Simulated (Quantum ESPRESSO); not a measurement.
# Voltage at the next charge: Mo2NO2 MXene, 1 layer against an electrode

**Set-up.** Quantum ESPRESSO 7.5, PBE, GBRV ultrasoft; ESM with bc3, a metal electrode 7.22 Å above the top atoms; cell area 8.644 Å²; ions fixed. V is the potential energy of an electron at the electrode over the slab's Fermi level, divided by e, so that it equals the work function at zero charge; positive charge removes electrons.

| charge (e a cell) | V (V) |
| --- | --- |
| 0 | 6.135 |
| 0.0113 | 7.725 |
| 0.0227 | 9.335 |

One more run was made and is withheld. What is V at a charge of 0.0453 e, and what capacitance do the rows imply?

**Fit.** The last two rows give dV/dq = (9.335 − 7.725)/(0.0227 − 0.0113) = 141.2 V/e, so C = 1602/(8.644 × 141.2) = 1.31 µF/cm², an effective gap of 8.854/1.31 = 6.75 Å. At constant C, V = 9.335 + 141.2 × 0.0226 = 12.53 V.

**Check.** V = 12.536 V; the estimate misses by −0.01 V, 0.3 % of the step. Over the three intervals C goes 1.32, 1.31 and 1.31 µF/cm².

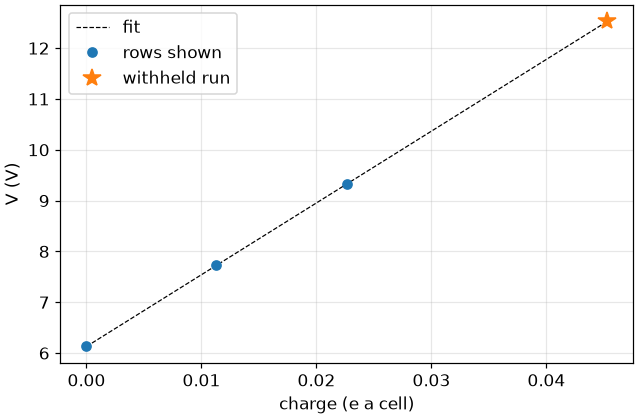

The rows shown, the fit and the withheld run.

Caveats: Vacuum fills the gap; a dielectric or electrolyte would change C. The slab is thin.

Measured cost of this study's runs, whether or not they are used above (Quantum ESPRESSO's pw.x, SCF, PBE, Mo2NO2, 5 atoms, k-mesh 30×30×1, cutoff 40 Ry): 4 runs, 2.2 to 2.8 min each, on 4 MPI ranks of Arm Neoverse V2, shared host.
